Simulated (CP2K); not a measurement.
# CH2Cl2SSi (SMILES Cl[Si]1(Cl)CS1) at GFN1-xTB

What is the energy difference between two shapes of CH2Cl2SSi at GFN1-xTB? 

The calculation is run with CP2K 2026.2.

2 further runs of the same task are left out: 2 set aside as unsound or not needed.

## 1. The structure to begin with

The species is CH2Cl2SSi (7 atoms), meant as a singlet with charge 0. As SMILES, `Cl[Si]1(Cl)CS1`. The shape is that of a GFN2-xTB optimisation.

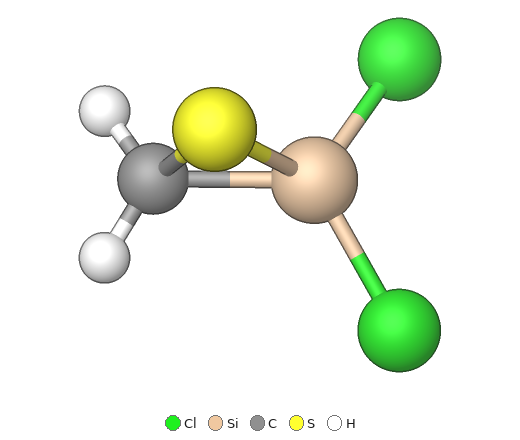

Viewed from a chosen angle; chlorine green, silicon light orange, carbon grey, sulfur yellow, hydrogen white.

## 2. Energy and forces at GFN1-xTB

The input, calc.inp:

```
&FORCE_EVAL
 METHOD QUICKSTEP
 &DFT
  CHARGE 0
  MULTIPLICITY 1
  &QS
   METHOD XTB
   EPS_DEFAULT 1.0E-10
   &XTB
    GFN_TYPE TBLITE
    &TBLITE
     METHOD GFN1
    &END TBLITE
    CHECK_ATOMIC_CHARGES F
   &END XTB
  &END QS
  &POISSON
   PERIODIC NONE
   POISSON_SOLVER ANALYTIC
  &END POISSON
  &SCF
   SCF_GUESS ATOMIC
   EPS_SCF 1.0E-06
   MAX_SCF 150
   ADDED_MOS 8
   &DIAGONALIZATION
    ALGORITHM STANDARD
   &END DIAGONALIZATION
   &MIXING
    METHOD DIRECT_P_MIXING
    ALPHA 0.4
   &END MIXING
   &SMEAR ON
    METHOD FERMI_DIRAC
    ELECTRONIC_TEMPERATURE [K] 300
   &END SMEAR
  &END SCF
  &PRINT
   &MOMENTS
    PERIODIC F
    REFERENCE COM
    MAX_MOMENT 1
   &END MOMENTS
   &MO ON
    ENERGIES T
    OCCUPATION_NUMBERS T
    NDIGITS 6
    &EACH
     QS_SCF 0
    &END EACH
    ADD_LAST NUMERIC
   &END MO
   &HIRSHFELD OFF
   &END HIRSHFELD
  &END PRINT
 &END DFT
 &SUBSYS
  &CELL
   ABC [angstrom] 18.9 20.1 19
   PERIODIC NONE
  &END CELL
  &COORD
   Cl    -0.902650    -2.335880    -0.443980
   Si     0.259430    -0.800640     0.103920
   Cl     1.507970    -1.286440     1.591290
   C     -0.375550     0.950620    -0.043860
   S      0.902490     0.591580    -1.374730
   H     -0.043630     1.723840     0.633940
   H     -1.348060     1.156920    -0.466580
  &END COORD
  &TOPOLOGY
   &CENTER_COORDINATES
   &END CENTER_COORDINATES
  &END TOPOLOGY
 &END SUBSYS
 &PRINT
  &FORCES ON
  &END FORCES
 &END PRINT
&END FORCE_EVAL

&GLOBAL
 PROJECT calc
 RUN_TYPE ENERGY_FORCE
 PRINT_LEVEL MEDIUM
&END GLOBAL
```

Command:

```sh
OMP_NUM_THREADS=1 cp2k.psmp -i calc.inp -o calc.out
```

The log of the run (excerpt; [...] marks lines left out):

```text
CP2K| version string:                                       CP2K version 2026.2
[...]
 GLOBAL| Method name                                                        CP2K
[...]
 GLOBAL| Run type                                                   ENERGY_FORCE
[...]
                             - Atoms:                                          7
[...]
                             - Spherical basis functions:                     44
[...]
 Number of electrons:                                                         30
[...]
  *** SCF run converged in    11 steps ***
[...]
  Fermi energy:                                                -0.24167575941283
[...]
 TB_DIPOLE| Moment [Debye]         -0.58689460      -0.53875499       0.97084101
 TB_DIPOLE| Derivative [a.u.]       0.00000000       0.00000000       0.00000000
[...]
 ENERGY| Total FORCE_EVAL ( QS ) energy [hartree]            -17.378177726193300
 FORCES| Atomic forces [hartree/bohr]
 FORCES|   Atom     x               y               z               |f|
 FORCES|      1 -1.92200167E-03 -2.92178815E-03  2.49687161E-04   3.50617742E-03
 FORCES|      2  9.40940165E-03  1.45160405E-02 -1.86269214E-02   2.54207489E-02
 FORCES|      3  1.28557102E-03 -1.62260887E-03  2.96253320E-03   3.61416039E-03
 FORCES|      4 -9.80534295E-03 -7.97406994E-03  1.57758442E-02   2.02140496E-02
 FORCES|      5  5.68997314E-03 -1.60260394E-02  1.50053154E-03   1.70722385E-02
 FORCES|      6 -1.58773061E-03  7.26910579E-03 -3.36029483E-04   7.44806708E-03
 FORCES|      7 -3.06987058E-03  6.75936004E-03 -1.52564518E-03   7.57896080E-03
 FORCES| Sum     6.85215773E-17 -5.03069808E-17 -1.38561038E-16
 FORCES| Total atomic force                                       1.62558174E-16
[...]
```

Run time: 0.26 s. Hardware: 1 thread of Arm Neoverse V1, shared host.

## 3. The distorted shape

The input, job.inp:

```
&GLOBAL
   PROJECT job
   RUN_TYPE ENERGY_FORCE
   PRINT_LEVEL MEDIUM
&END GLOBAL

&FORCE_EVAL
   METHOD Quickstep
   &DFT
      &QS
         METHOD XTB
         EPS_DEFAULT 1.0E-10
         &XTB
            GFN_TYPE TBLITE
            &TBLITE
               METHOD GFN1
            &END TBLITE
            CHECK_ATOMIC_CHARGES F
         &END XTB
      &END QS
      &POISSON
         PERIODIC NONE
         POISSON_SOLVER ANALYTIC
      &END POISSON
      &SCF
         SCF_GUESS ATOMIC
         EPS_SCF 1.0E-06
         MAX_SCF 150
         ADDED_MOS 8
         &DIAGONALIZATION
            ALGORITHM STANDARD
         &END DIAGONALIZATION
         &MIXING
            METHOD DIRECT_P_MIXING
            ALPHA 0.4
         &END MIXING
         &SMEAR ON
            METHOD FERMI_DIRAC
            ELECTRONIC_TEMPERATURE [K] 300
         &END SMEAR
      &END SCF
      &PRINT
         &MOMENTS
            PERIODIC F
            REFERENCE COM
            MAX_MOMENT 1
         &END MOMENTS
         &MO ON
            ENERGIES T
            OCCUPATION_NUMBERS T
            NDIGITS 6
            &EACH
               QS_SCF 0
            &END EACH
            ADD_LAST NUMERIC
         &END MO
         &HIRSHFELD OFF
         &END HIRSHFELD
      &END PRINT
   &END DFT
   &SUBSYS
      &CELL
         ABC 18.7 20.2 19
         PERIODIC NONE
      &END CELL
      &COORD
         Cl    -0.894251    -2.465753    -0.530861
         Si     0.308097    -0.891266     0.105313
         Cl     1.443371    -1.366715     1.627334
         C     -0.273963     0.881573    -0.086307
         S      0.906952     0.629236    -1.349180
         H     -0.093864     1.749377     0.596835
         H     -1.278467     1.218091    -0.467143
      &END COORD
      &TOPOLOGY
         &CENTER_COORDINATES
         &END CENTER_COORDINATES
      &END TOPOLOGY
   &END SUBSYS
   &PRINT
      &FORCES ON
      &END FORCES
   &END PRINT
&END FORCE_EVAL
```

Command:

```sh
OMP_NUM_THREADS=1 cp2k.psmp -i job.inp -o job.out
```

The log of the run (excerpt; [...] marks lines left out):

```text
CP2K| version string:                                       CP2K version 2026.2
[...]
 GLOBAL| Method name                                                        CP2K
[...]
 GLOBAL| Run type                                                   ENERGY_FORCE
[...]
                             - Atoms:                                          7
[...]
                             - Spherical basis functions:                     44
[...]
 Number of electrons:                                                         30
[...]
  *** SCF run converged in    13 steps ***
[...]
  Fermi energy:                                                -0.26186774910171
[...]
 TB_DIPOLE| Moment [Debye]         -0.05232051      -0.70418711       1.43613596
 TB_DIPOLE| Derivative [a.u.]       0.00000000       0.00000000       0.00000000
[...]
 ENERGY| Total FORCE_EVAL ( QS ) energy [hartree]            -17.358416376386344
 FORCES| Atomic forces [hartree/bohr]
 FORCES|   Atom     x               y               z               |f|
 FORCES|      1  1.50034810E-02  1.96414066E-02  8.16090464E-03   2.60286315E-02
 FORCES|      2 -1.54928975E-02  1.56108070E-02 -4.66803767E-02   5.16021776E-02
 FORCES|      3  1.21896398E-02 -7.01725097E-03  1.51519069E-02   2.06738824E-02
 FORCES|      4 -7.36628205E-02  3.70635313E-02  5.42058605E-02   9.86822770E-02
 FORCES|      5  4.10827699E-02 -3.75075438E-02 -2.69902661E-02   6.18310948E-02
 FORCES|      6  1.02170828E-02 -1.39692898E-02 -2.94903880E-03   1.75563854E-02
 FORCES|      7  1.06627444E-02 -1.38216603E-02 -8.98990510E-04   1.74797196E-02
 FORCES| Sum     3.12250226E-17 -1.90819582E-17 -1.47343075E-16
 FORCES| Total atomic force                                       1.51819317E-16
[...]
```

It took 0.26 s on 1 thread of Arm Neoverse V1, shared host.

## 4. Outcome

At GFN1-xTB:

```
                                                  quantity         value
                                 first shape: total energy  -17.37818 Eh
    first shape: dipole moment (from atomic charges alone)        1.26 D
                                  first shape: HOMO energy     -10.68 eV
                                  first shape: LUMO energy      -5.68 eV
                                first shape: HOMO–LUMO gap       5.00 eV
                     first shape: largest force on an atom    1.307 eV/Å
                             distorted shape: total energy  -17.35842 Eh
distorted shape: dipole moment (from atomic charges alone)        1.60 D
                              distorted shape: HOMO energy     -10.40 eV
                              distorted shape: LUMO energy      -6.23 eV
                            distorted shape: HOMO–LUMO gap       4.17 eV
                 distorted shape: largest force on an atom    5.074 eV/Å
                    energy change with the atoms displaced      0.538 eV
```

**Reading.** With the atoms displaced the energy rises by 0.54 eV (12.4 kcal/mol). The first shape isn't relaxed at this level, so the change isn't measured from a minimum. The largest force (first shape) is 1.31 eV/Å: the shape isn't a stationary point for this species at this level. The dipole (first shape) comes from point charges on the atoms alone, without atomic dipoles, so it is partial. The dipole (distorted shape) comes from point charges on the atoms alone, without atomic dipoles, so it is partial.
